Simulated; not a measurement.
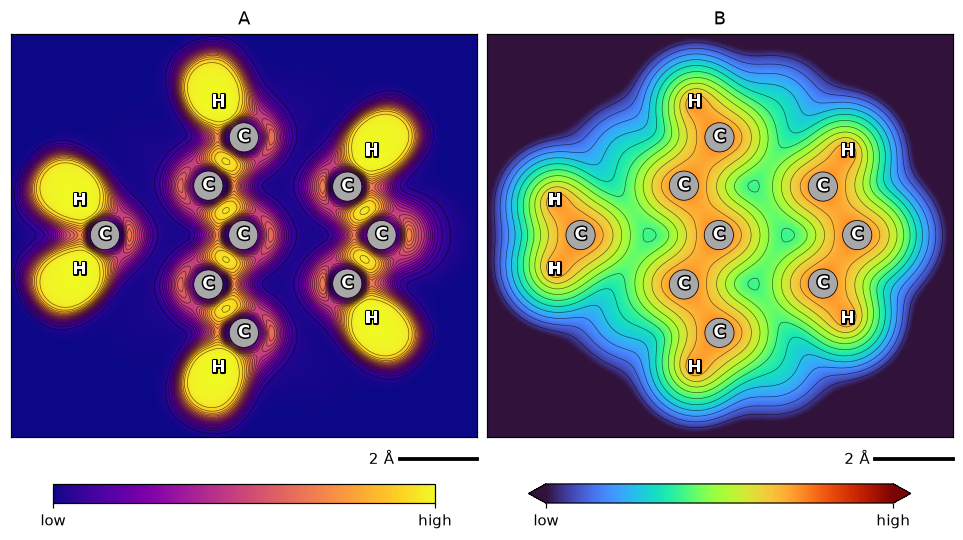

C₃₅H₃₆: 2 fields on the plane of atoms C23, C13 and C28, with unlabelled colour scales. Grey discs cover the atomic cores.

Geometry: PBE-D4/def2-SVP.

Level of theory: RKS PBE0-D4/def2-SVP.

**The panels show electron density and electron localisation function in some order. Assign them.**

Panel A: electron localisation function. Panel B: electron density. From the grid: C–C (1.53 Å): ρ is about 1.6 e/Å³ halfway; the ELF peaks at about 0.95 between the atoms, as expected for a covalent bond. C–H (1.11 Å): the density is about 1.9 e/Å³ at the midpoint; the ELF climbs to about 1 towards the hydrogen, as it does in any bond to H (a covalent bond by its length).

The PBE0-D4/def2-SVP single point behind this (71 atoms in its input) took 19 s on one NVIDIA H100 GPU, with 2 threads of AMD EPYC 7R13. The host and GPU were shared with other jobs. The program was a development build.
